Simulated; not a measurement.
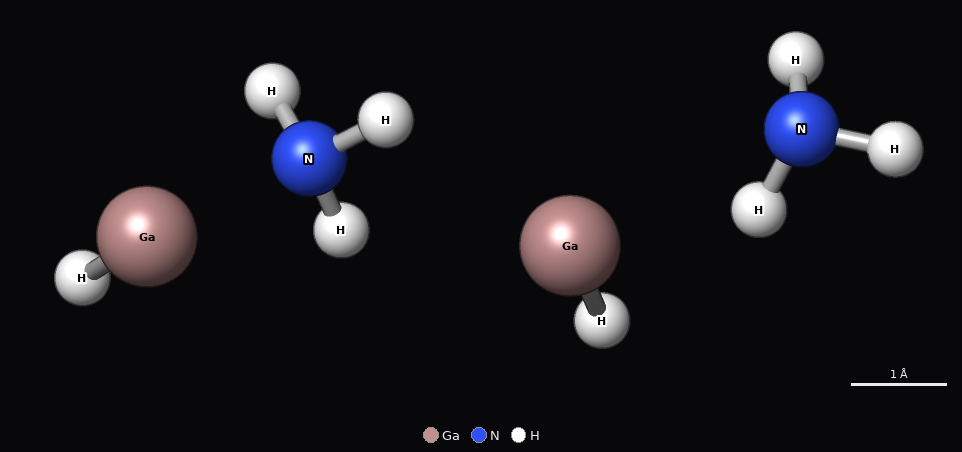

Two geometries of GaNH4, drawn at one scale. One is the start of a relaxation, the other its converged end. Style: ball-and-stick. Shown from a free direction.

These are results of RKS PBE0/def2-SVP, not measurements. Settings: no spin polarisation; force threshold 0.03 eV/Å; at most 50 steps.

Question: Which geometry has the lower energy?

Answer: The left one is the relaxed one. The run was meant to prepare an end point of a later path (reaction) calculation, from a guessed geometry; whether the relaxed structure still is that end point isn't judged here. The energy falls by 0.375 eV in 11 accepted moves (14 points after the start). The largest force component goes from 0.73 to 0.015 eV/Å. The line search rejected the trial steps at points 6, 9, 12 of the run, counted from 0. The forces were under the threshold at step 10 (counted from 0), but the run went on from there. An H atom moves most after the best rigid fit: 0.73 Å. Largest moves by element: H 0.73 Å, Ga 0.62 Å, N 0.33 Å. Among the contacts that change: Ga–N 3.114 → 2.357 Å, H–N 1.039 → 1.020 Å, Ga–H 1.705 → 1.694 Å.

Run time: the PBE0/def2-SVP relaxation behind this (6 atoms in its input) needed 30 s of wall time on one thread of Arm Neoverse V1, with a peak memory of 0.12 GiB. Command: `dft run input.yaml --threads 1 --pin off --max-ram 2048MiB --backend cpu --events-out ev --progress --plain --runs-dir out`. The host was shared, and the program was a development build.
